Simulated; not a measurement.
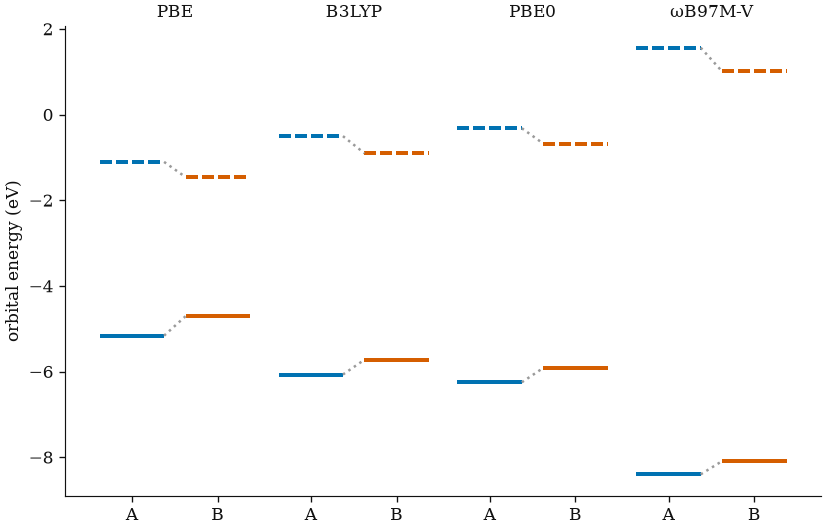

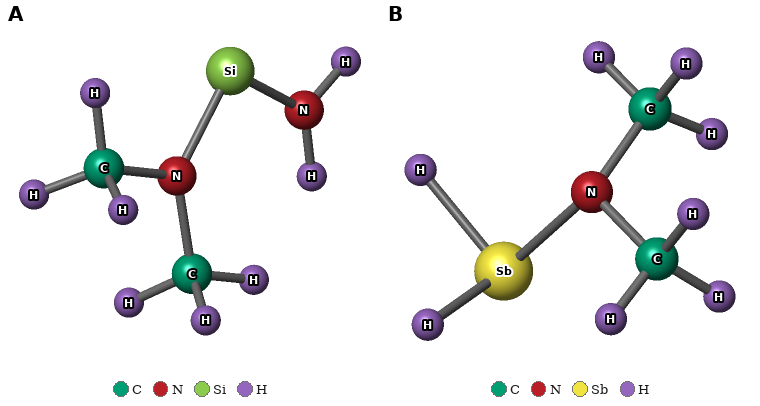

One change: A, C₂H₈N₂Si (SMILES CN(C)[Si]N), becomes B, C₂H₈NSb (SMILES C[N](C)[SbH2]). SiNH₂ (bound through Si) on N is replaced by SbH₂. HOMO (solid) and LUMO (dashed) computed in def2-TZVPP at PBE0-D4/def2-TZVP geometries, both minima by their frequencies, gas phase. Empty levels above zero depend strongly on the basis.

Q: What does the change do to HOMO and LUMO?

A: PBE: the HOMO rises by 0.45 eV, the LUMO falls by 0.35 eV, and the separation goes from 4.06 to 3.25 eV. B3LYP: the HOMO rises by 0.34 eV, the LUMO falls by 0.40 eV, and the separation goes from 5.57 to 4.82 eV. PBE0: the HOMO rises by 0.34 eV, the LUMO falls by 0.36 eV, and the separation goes from 5.93 to 5.24 eV. ωB97M-V: the HOMO rises by 0.31 eV, the LUMO falls by 0.56 eV, and the separation goes from 9.96 to 9.10 eV.

Q: Do the functionals agree on the effect?

A: They agree on the direction for both levels; the HOMO shift lies between 0.31 and 0.45 eV and the LUMO shift between −0.56 and −0.35 eV, while the separations themselves differ by up to 5.9 eV between functionals.

Note: core potentials past krypton; spin-orbit coupling is left out, and with Sb it can shift these values; one conformer of each flexible molecule.
